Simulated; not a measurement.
## SnS (puckered layers in the stacking of the orthorhombic crystal): the gap up the ladder of methods

Aim: the gap of SnS (puckered layers in the stacking of the orthorhombic crystal) at several levels of theory on one structure, with the time that each takes.

Method: density functionals, hybrids and G0W0, plane waves, PAW.

## 1. The starting structure

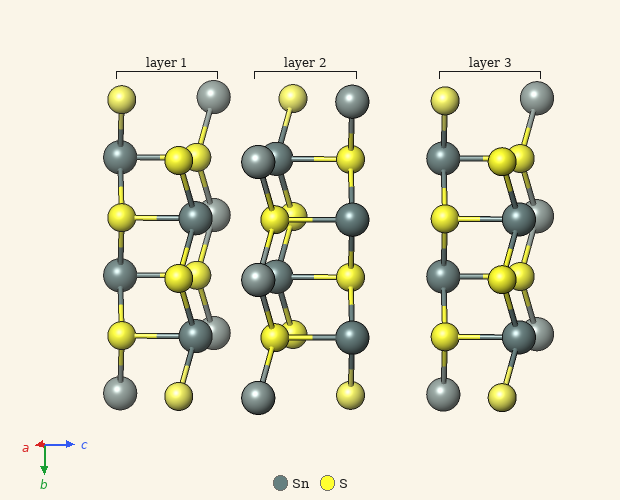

Start, viewed from the side, with the c axis across the page; tin teal, sulfur yellow. 1×2×1 cells are drawn. Some periodic images of atoms are drawn too.

The cell holds 12 atoms: 6 Sn and 6 S. Cell: a = 4.264 Å, b = 4.019 Å, c = 51.300 Å, α = 90.0°, β = 90.0°, γ = 90.0°. Regions: layer 1, 4 atoms (2 Sn and 2 S); layer 2, 4 atoms (2 Sn and 2 S); layer 3, 4 atoms (2 Sn and 2 S). Vacuum lies along c.

The structure was relaxed with PBE-D3(BJ). The runs that relaxed it are not among those shown. The default PAW set here is soft_2. Its files were made with PBE. The Coulomb interaction is cut off across the vacuum.

## 2. PBE on the 4×6×1 mesh

Levels along a band path and on the mesh show where this functional puts the band edges.

This step: DFT, PBE, plane waves, PAW.

The input, input.yaml:

```yaml
crystal:
  lattice:
    - [4.2639620041, 0.0, 0.0]
    - [0.0, 4.0191213987, 0.0]
    - [0.0, 0.0, 51.3]
  atoms:
    - { symbol: Sn, position: [0.1039745906, 0.25, 0.3632162494] }
    - { symbol: Sn, position: [0.6094063758, 0.75, 0.4199363656] }
    - { symbol: S, position: [0.5243604677, 0.75, 0.3693505101] }
    - { symbol: S, position: [0.0250223334, 0.25, 0.4136603584] }
    - { symbol: Sn, position: [0.8941586969, 0.75, 0.5285210091] }
    - { symbol: Sn, position: [0.3941586969, 0.25, 0.4714789909] }
    - { symbol: S, position: [0.4830775357, 0.25, 0.5223380763] }
    - { symbol: S, position: [0.9830775357, 0.75, 0.4776619237] }
    - { symbol: Sn, position: [0.1094063758, 0.25, 0.5800636344] }
    - { symbol: Sn, position: [0.6039745906, 0.75, 0.6367837506] }
    - { symbol: S, position: [0.5250223334, 0.75, 0.5863396416] }
    - { symbol: S, position: [0.0243604677, 0.25, 0.6306494899] }
  periodic: [true, true, false]
kpoints:
  mp_grid: { grid: [4, 6, 1] }
  band_path:
    path: [[0, 0, 0], [0.5, 0, 0], [0.5, 0.5, 0], [0, 0.5, 0], [0, 0, 0]]
    npoints: 10
hamiltonian:
  xc: pbe
scf:
  occupations: { method: fermi_dirac, width: 0.02 }
  n_extra_bands: 8
output:
  eigenvalues: true
  write_density: true
  write_potential: true
  elf: true
  volumetric_format: npy
```

Started as:

```
dft run input.yaml --threads 3 --pin off --max-ram 92160MiB --backend cuda --events-out ev --progress --plain --runs-dir out --devices 1 --max-vram 13GiB  # rebuilt from the run's record
```

Numbers of over 12 decimals in the logs are rounded to 6 here.

Output:

```text
scf.n_extra_bands = 8 over 60 filled bands (N_el = 120.0): the run solves 68 bands
GPUs: using 1 of 1 available (devices: 1).
Engine: dft, x86_64-unknown-linux-gnu
Pseudopotentials: kind: paw
Pseudopotential: Sn, paw, valence charge 14, recommended cutoff 420 eV (normal), Sn.paw
Pseudopotential: S, paw, valence charge 6, recommended cutoff 420 eV (normal), S.paw
Functional definition: PBE
  parameter kappa = 0.804
  parameter beta = 0.066725
  exchange = pbe_x(kappa = kappa, mu = beta*pi^2/3)
  correlation = pbe_c(beta = beta)
device memory: the entry about to start is reckoned to put 7.3 GiB on a device that reports 37.6 GiB free (of which the cap on the GPU budget leaves the run 13.0 GiB)
GPU FFT provider: cuFFT
GPU libraries: cuBLAS 13.8.2, cuFFT 12.4.0, cuSOLVER 12.3.4
Crystal: 12 atoms, lattice volume = 879.148 Å³
Basis set: ecut = 420 eV, 17165 PW (Γ)
Bands: 68, of which v1, the nominal top of the filled ones, is band 60 counted from 1 (59 counted from 0)
Symmetry: 4 space group operations
Space group: Pmn21 (ITA 31), of the structure as read, at distance tolerance 9.6e-5 Å
k-points: 12 of 24 (time reversal used)
Non-local potential: Sn, projectors of the file, l = 0: 2, l = 1: 2, l = 2: 2, l = 3: 2
Non-local potential: S, projectors of the file, l = 0: 2, l = 1: 2, l = 2: 2
PAW form: soft (Blöchl's): semilocal exchange-correlation on the pseudo side does not see the compensation charge
PAW one-centre angular grid: Sn, 590 points (default); XC on 64 Gauss nodes
PAW one-centre angular grid: S, 110 points (default); XC on 64 Gauss nodes
Initial density: superposition of atomic densities (neutral atoms: chi_scale 0, normalization atom), corrected by the library's trained network
Initial wavefunctions: pseudopotential atomic-orbital guess
GPU buffer pool allocated for 291600 grid points (all kernels)
GPU transforms: local potential and band sums: pruned to the plane-wave sphere, on 30×27×360
Functional: x = pbe(κ = 0.804, μ = 0.219515), c = pbe(β = 0.066725)
SCF iter   1: F=—  HF=-41562.869648 eV  |F-HF|=—  |Δ(HF+E_count)|=         —  Δρ=9.90e-4  dr2=3.03e-2  ethr=1.77e-3  ⟨swp⟩=12.8  Hψ=4821  notcnv=0  defer=1
preconditioner: auto → Resta (q_TF=auto, 1.958 Å⁻¹)  ε∞=1.8  [insulator: Δε(μ)=0.958 eV  Ē_g=15.759 eV  σ=0.020 eV  W_gap=1.00  n_scr=110 (ndim 8)  ℏωp=13.7 eV  f_vac=0.651  D(μ)=0.00/eV (n_scr^D=0)  ε∞_Penn≈1.8  vacuum switching on, ρ_ref=1.8e-2 e/Å³]
SCF iter   2: F=—  HF=-41562.873180 eV  |F-HF|=—  |Δ(HF+E_count)|=   3.53e-3  Δρ=7.39e-4  dr2=7.54e-2  ethr=2.52e-5  ⟨swp⟩=5.7  Hψ=2396  notcnv=0  defer=33
SCF iter   3: F=—  HF=-41562.867090 eV  |F-HF|=—  |Δ(HF+E_count)|=   6.09e-3  Δρ=3.44e-4  dr2=6.03e-3  ethr=2.52e-5  ⟨swp⟩=3.8  Hψ=1161  notcnv=0  defer=33
SCF iter   4: F=—  HF=-41562.866738 eV  |F-HF|=—  |Δ(HF+E_count)|=   3.53e-4  Δρ=1.60e-4  dr2=2.41e-4  ethr=5.03e-6  ⟨swp⟩=2.9  Hψ=1109  notcnv=0  defer=33
SCF iter   5: F=—  HF=-41562.866833 eV  |F-HF|=—  |Δ(HF+E_count)|=   9.54e-5  Δρ=5.37e-5  dr2=2.30e-5  ethr=2.00e-7  ⟨swp⟩=3.8  Hψ=1887  notcnv=0  defer=33
SCF iter   6: F=—  HF=-41562.867442 eV  |F-HF|=—  |Δ(HF+E_count)|=   6.09e-4  Δρ=1.49e-5  dr2=3.06e-6  ethr=1.92e-8  ⟨swp⟩=2.8  Hψ=1652  notcnv=0  defer=33
SCF iter   7: F=—  HF=-41562.867443 eV  |F-HF|=—  |Δ(HF+E_count)|=   8.26e-7  Δρ=5.43e-6  dr2=8.44e-7  ethr=2.55e-9  ⟨swp⟩=3.2  Hψ=1806  notcnv=0  defer=33
SCF iter   8: F=-41562.867443 eV  HF=-41562.867443 eV  |F-HF|=4.21e-8  |Δ(HF+E_count)|=   5.34e-8  Δρ=2.57e-6  dr2=7.27e-8  ethr=8.33e-11  ⟨swp⟩=12.8  Hψ=3867  notcnv=0
SCF 1 converged in 8 iterations: F = -41562.867443 eV  dr2 = 7.27e-8
[...]
device memory: the entry about to start is reckoned to put 5.4 GiB on a device that reports 37.7 GiB free (of which the cap on the GPU budget leaves the run 12.9 GiB)
NSCF: frozen V_eff on 41 k-points
WARN: The output density's exchange-correlation potential varies sharply where the density is thin. Do not read a vacuum level from v_tot or v_xc, or from such a field of the output density. On a cell that repeats whose density bears no net charge and no dipole along the vacuum's axis use v_es (v_loc + v_h of the components); under efield.dipole_correction with no amplitude use v_es + v_field, which holds any externa [...]
SCF converged after 8 iterations
Free energy (F): -41562.867443 eV
Harris-Foulkes:  -41562.867443 eV  (|F-HF|=4.21e-8)
Internal energy: -41562.867443 eV  (E = F + TS)
E sigma→0 (E₀):  -41562.867443 eV
Fermi energy:    -3.888304 eV
--- Per-component energies (eV) ---
  E_band       = -2117.204752
  E_kinetic    = 1751.741732
  E_local      = -563304.244715  (includes V_loc(G=0)·N_el)
  E_nonlocal   = -24.637622
  E_hartree    = 281348.698427
  E_xc         = -2881.362153
  E_vxc        = -1102.966284  (∫ρ·V_xc dr)
  E_paw        = -28403.411060  (= ΣΔE_a)
  E_vpaw       = -2134.512369  (= ΣTr[D̂ρ^β])
  E_aug_tail   = 0.000007  (compensation charges beyond the density's cutoff)
  E_ewald      = 269950.347940
  E_smearing   = -0.000000  (= −TS)
  E_closure    = -0.000000  (closes the sum)
  Σ components = -41562.867443   (vs F -41562.867443, Δ=0.00e0)
--- Band table (eV; the first three rows and the last of 12) ---
  k-point 0: bands = [... 56 lower, -6.1351, -5.0422, -4.8506, -4.8445, -3.2744, -2.3470, -1.4364 (-1.4364°), -1.4298 (-1.4298°), ... 4 higher]
  k-point 1: bands = [... 56 lower, -5.5571, -5.0187, -4.9587, -4.8461, -3.0426, -2.1734, -2.1107, -1.6357 (-1.6357°), ... 4 higher]
  k-point 2: bands = [... 56 lower, -5.2201, -5.1865, -4.8544, -4.5914, -3.4040, -2.9949, -2.4670, -2.4180, ... 4 higher]
  k-point 11: bands = [... 56 lower, -6.0749, -6.0749, -5.8533, -5.8533, -1.5863, -1.5863, -1.3838, -1.3838, ... 4 higher]
  ° read free of the cell's end (the report's vacuum.weakly_bound_levels)
```

Elapsed: 11 s, on 1 × NVIDIA H100 80GB HBM3 (shared by 6 runs) with 3 threads of AMD EPYC 7R13 (Zen 3), shared host; peak memory 1.3 GiB.

This step gave:

```yaml
filled_bands: 60
gap: 0.9182 eV
valence_top_at: k = (0.450, 0.000, 0.000)
conduction_bottom_at: k = (0.000, 0.333, 0.000)
least_direct_gap: 1.187 eV
cell_height: 51.3 Å
thickness_between_outer_atoms: 14.03 Å
ionisation_potential_top_face: 4.322 eV
electron_affinity_top_face: 3.404 eV
```

Over mesh and path the gap is 0.918 eV, from k = (0.450, 0.000, 0.000) to k = (0.000, 0.333, 0.000). The least direct gap found is 1.187 eV, at k = (0.000, 0.333, 0.000). On the 4×6×1 mesh alone the same run gives 0.969 eV, so that mesh misses an edge of PBE: 0.969 − 0.918 = +0.051 eV. The program's warnings for this run: xc potential rough in thin density.

## 3. PBE+SOC on the 4×6×1 mesh

This run has two-component orbitals with spin-orbit coupling.

This step: DFT, PBE with spin-orbit coupling, plane waves, PAW.

Changes to input.yaml since step 2:

```diff
@@ -22,4 +22,10 @@
   band_path:
-    path: [[0, 0, 0], [0.5, 0, 0], [0.5, 0.5, 0], [0, 0.5, 0], [0, 0, 0]]
-    npoints: 10
+    path:
+      - [0.0, 0.0, 0.0]
+      - [0.5, 0.0, 0.0]
+      - [0.5, 0.5, 0.0]
+      - [0.0, 0.5, 0.0]
+      - [0.45, 0.0, 0.0]
+      - [0.0, 0.3333333333, 0.0]
+    npoints: 1
 hamiltonian:
@@ -28,8 +34,7 @@
   occupations: { method: fermi_dirac, width: 0.02 }
-  n_extra_bands: 8
+  n_extra_bands: 16
+magnetization:
+  noncollinear: true
+  spin_orbit: true
 output:
   eigenvalues: true
-  write_density: true
-  write_potential: true
-  elf: true
-  volumetric_format: npy
```

Output:

```text
[...]
GPUs: using 1 of 1 available (devices: 1).
[...]
non-collinear run that drives no moment, with spin-orbit: no starting moment large enough to seed its density (crystal.atoms[].spin), no starting occupations that ask for one, no magnetisation constraint and no magnetic field, so the semilocal B_xc is pinned to zero
[...]
GPU FFT provider: cuFFT
GPU libraries: cuBLAS 13.8.2, cuFFT 12.4.0, cuSOLVER 12.3.4
Crystal: 12 atoms, lattice volume = 879.148 Å³
Basis set: ecut = 420 eV, 17165 PW (Γ)
Bands: 136, of which v1, the nominal top of the filled ones, is band 120 counted from 1 (119 counted from 0)
Symmetry: 4 space group operations + 4 with time reversal
[...]
k-points: 12 of 24 (time reversal used)
Projection manifold: j_resolved (fully-relativistic pseudo-atomic orbitals)
[...]
GPU buffer pool allocated for 291600 grid points (all kernels)
[...]
site 8: m = (+0.0000, +0.0000, +0.0000) μB, |m| = 0.0000 μB  (R = 1.08 Å)
  site 9: m = (+0.0000, +0.0000, +0.0000) μB, |m| = 0.0000 μB  (R = 1.08 Å)
  site 10: m = (+0.0000, +0.0000, +0.0000) μB, |m| = 0.0000 μB  (R = 1.08 Å)
  site 11: m = (+0.0000, +0.0000, +0.0000) μB, |m| = 0.0000 μB  (R = 1.08 Å)
Free energy (F): -41575.690227 eV
[...]
Internal energy: -41575.690227 eV  (E = F + TS)
E sigma→0 (E₀):  -41575.690227 eV
Fermi energy:    -3.905284 eV
[...]
--- Band table (eV; the first three rows and the last of 12) ---
  k-point 0: bands = [... 116 lower, -4.8570, -4.8570, -4.8506, -4.8506, -3.3008, -3.3008, -2.3743, -2.3743, ... 12 higher]
  k-point 1: bands = [... 116 lower, -4.9655, -4.9618, -4.8521, -4.8505, -3.0806, -3.0781, -2.2212, -2.2187, ... 12 higher]
  k-point 2: bands = [... 116 lower, -4.8603, -4.8593, -4.6024, -4.5957, -3.4364, -3.4277, -3.0375, -3.0154, ... 12 higher]
  k-point 11: bands = [... 116 lower, -5.8598, -5.8598, -5.8597, -5.8597, -1.6513, -1.6513, -1.5724, -1.5724, ... 12 higher]
  ° read free of the cell's end (the report's vacuum.weakly_bound_levels)
[key lines of the parts left out:]
SCF converged after 11 iterations
Magnetization: |M| = 0.0000 μB,  M = (+0.0000, +0.0000, +0.0000) μB
```

The job ended after 9.7 s (1 × NVIDIA H100 80GB HBM3 (shared by 6 runs) with 3 threads; peak memory 1.6 GiB; 15 s of CPU time).

Numbers from this step:

```yaml
gap: 0.8905 eV
valence_top_at: k = (0.450, 0.000, 0.000)
conduction_bottom_at: k = (0.000, 0.333, 0.000)
least_direct_gap: 1.159 eV
cell_height: 51.3 Å
thickness_between_outer_atoms: 14.03 Å
ionisation_potential_top_face: 4.327 eV
electron_affinity_top_face: 3.436 eV
```

Over mesh and listed points the gap is 0.891 eV, from k = (0.450, 0.000, 0.000) to k = (0.000, 0.333, 0.000). The least direct gap found is 1.159 eV, at k = (0.000, 0.333, 0.000). On the 4×6×1 mesh alone the same run gives 0.942 eV, so that mesh misses an edge of PBE+SOC: 0.942 − 0.891 = +0.051 eV. PBE+SOC against PBE: 0.891 − 0.918 = −0.027 eV, with the same mesh, set of files (read in its fully relativistic form for the spin-orbit run) and cutoff, and both edges at the same k points. The spin-orbit run sees mesh and listed points alone, so its gap is an upper bound: the coupling can move an edge off these points, the more so as this crystal has no centre of inversion, and the change over the zone, its sign included where it is small, is not known.

## 4. HSE06 on the 4×6×1 mesh

HSE06 mixes in a quarter of exact exchange at short range.

This step: DFT, HSE06, plane waves, PAW.

Changes to input.yaml since step 3:

```diff
@@ -31,9 +31,6 @@
 hamiltonian:
-  xc: pbe
+  xc: hse06
 scf:
-  occupations: { method: fermi_dirac, width: 0.02 }
-  n_extra_bands: 16
-magnetization:
-  noncollinear: true
-  spin_orbit: true
+  occupations: { method: fixed }
+  n_extra_bands: 8
 output:
```

Output:

```text
[...]
GPUs: using 1 of 1 available (devices: 1).
[...]
davidson cushion auto → on  (no smearing: the cushion is to keep the highest requested band from converging to the state above it; pin scf.eigensolver.cushion to override)
[...]
GPU FFT provider: cuFFT
GPU libraries: cuBLAS 13.8.2, cuFFT 12.4.0, cuSOLVER 12.3.4
Crystal: 12 atoms, lattice volume = 879.148 Å³
Basis set: ecut = 420 eV, 17165 PW (Γ)
[...]
k-point 0: bands = [... 56 lower, -6.6740, -5.5216, -5.2929, -5.2901, -3.0959, -2.1213, -1.1733, -1.1695, ... 4 higher]
  k-point 1: bands = [... 56 lower, -5.9959, -5.4926, -5.3782, -5.2453, -2.8397, -1.9383, -1.8768, -1.3657, ... 4 higher]
  k-point 2: bands = [... 56 lower, -5.6588, -5.6171, -5.2282, -4.9108, -3.2466, -2.8238, -2.2414, -2.1601, ... 4 higher]
  k-point 11: bands = [... 56 lower, -6.6703, -6.6703, -6.4262, -6.4262, -1.3070, -1.3070, -1.0829, -1.0829, ... 4 higher]
  the weakly bound empty levels are not read free of the cell's end (exact_exchange)
[key lines of the parts left out:]
Free energy (F): -41590.306794 eV
Fermi energy:    -4.583383 eV
```

The job ended after 2 min (1 × NVIDIA H100 80GB HBM3 (shared by 6 runs) with 3 threads; peak memory 2.6 GiB).

This step gave:

```
gap                             : 1.293 eV
valence top at                  : k = (0.450, 0.000, 0.000)
conduction bottom at            : k = (0.000, 0.333, 0.000)
least direct gap                : 1.659 eV
ionisation potential (top face) : 4.539 eV
electron affinity (top face)    : 3.247 eV
exact-exchange fraction         : 0.25
```

Over mesh and listed points the gap is 1.293 eV, from k = (0.450, 0.000, 0.000) to k = (0.000, 0.333, 0.000). The least direct gap found is 1.659 eV, at k = (0.450, 0.000, 0.000). On the 4×6×1 mesh alone the same run gives 1.337 eV, so that mesh misses an edge of HSE06: 1.337 − 1.293 = +0.044 eV. HSE06 against PBE: 1.293 − 0.918 = +0.375 eV, with the same mesh, files and cutoff, and both edges at the same k points.

(Continued in part 2 of 2.)

[Paths, hosts, dates, memory and timing lines, banners, echoed tables and standing remarks are left out of the program output.]

[Logs are printed without paths, hosts, clocks, repeated set-up lines and the standing remarks that a program may print on its own settings, such as how far it seeks lower states.]

[Runs of the session that timed out or met a known fault of the program may be left out.]

[Cells called generated may have been cut or substituted from an entry of the Crystallography Open Database or the Materials Project.]

[Hosts, paths, dates, database ids (printed as entryN), source tags and the programs' standing remarks are cut or masked in the printed files.]
